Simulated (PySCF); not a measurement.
CH$_{10}$N$_{2}$OSi$_{2}$

```xyz
16

C     2.0340    0.9424    0.0015
O     1.7299   -0.2955   -0.5602
Si    0.3255   -1.1126   -0.4425
N     0.1471   -1.6378    1.2044
Si   -1.5414    0.1248   -0.9319
N    -1.7438    1.3270    0.2956
H     3.0185    1.2463   -0.3585
H     1.2950    1.6939   -0.2885
H     2.0560    0.8800    1.0926
H     0.6971   -2.1653   -1.3945
H    -0.6712   -2.1666    1.4597
H     0.9553   -2.0325    1.6637
H    -1.4833    0.9301   -2.1603
H    -2.7288   -0.7454   -1.1018
H    -1.5618    1.0709    1.2532
H    -2.5356    1.9493    0.2563
```

Geometry: GFN2-xTB.

Theory: PBE0/pcSseg-1, SCF density, gas phase, non-relativistic in PySCF.

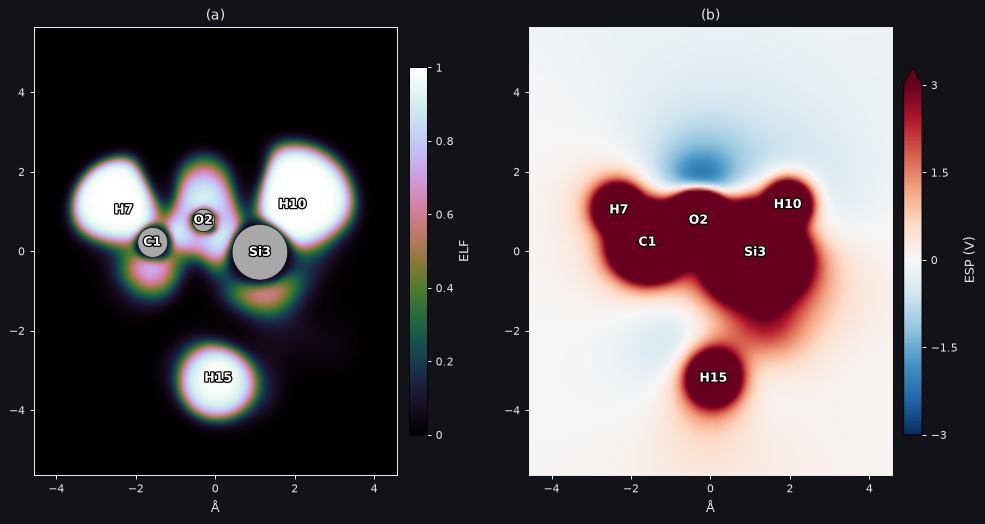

Figure 1. (a) electron localisation function; (b) molecular electrostatic potential on the plane of atoms C1, O2 and Si3. Grey discs cover the atomic cores in the ELF map.

What does the map show?

The plane passes through C, O, Si and H nuclei.
C–O (1.39 Å): the ELF peaks at about 0.90 between the atoms, as expected for a polar covalent bond.
Si–O (1.63 Å): the ELF peaks at about 0.85 between the atoms, as expected for a shared but strongly polarised pair.
C–H (1.09 Å): the ELF climbs to about 1 towards the hydrogen, as it does in any bond to H: an ordinary covalent bond to hydrogen.
Si–H (1.47 Å): the ELF climbs to about 1 towards the hydrogen.
The ELF also peaks beside O2, away from the bonds: lone-pair regions.
In this plane, outside the dense part of the molecule, the potential is most negative (−2.1 V) near O2.

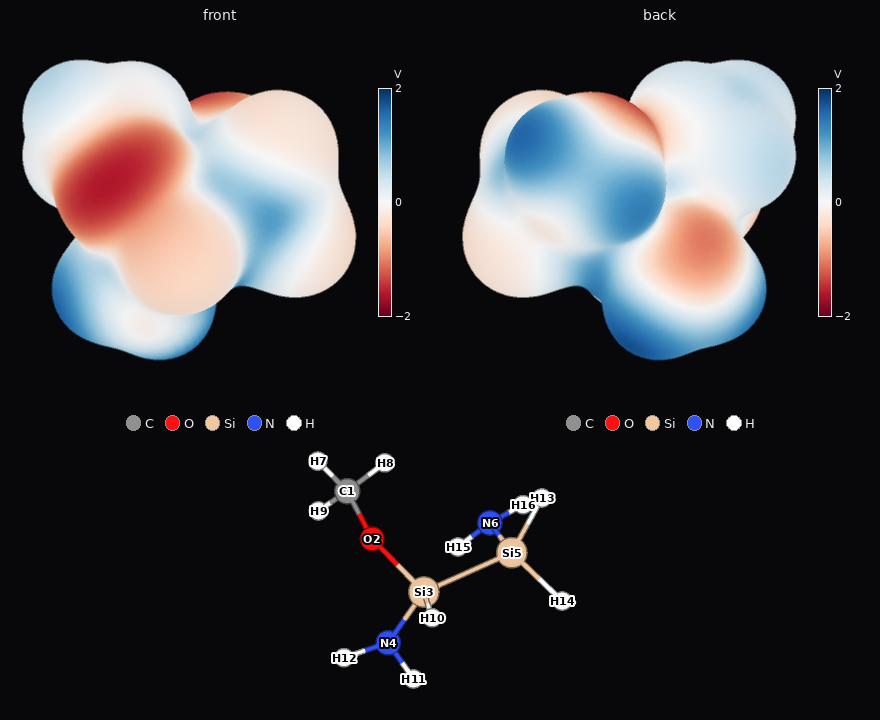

Figure 2. The electrostatic potential painted on the density surface at 0.002 e/bohr³, seen from the front and from behind; the colour scale runs from red (negative) to blue (positive). The bare structure is drawn below in the same view.

Where is the surface potential most negative and most positive?

The most negative region (about −1.6 V, or −37 kcal/mol for a unit charge) lies over O2, the most positive (about +1.7 V, or +39 kcal/mol for a unit charge) over H11. O2 is a likely acceptor of a hydrogen bond.

What dipole moment does the calculation give?

Its dipole moment is 2.44 D.

Cost: the PBE0/pcSseg-1 NMR shielding run behind this (16 atoms in its input) took 21 s on one thread of Arm Neoverse V2, with a peak memory of 0.85 GiB. The host was shared with other jobs.
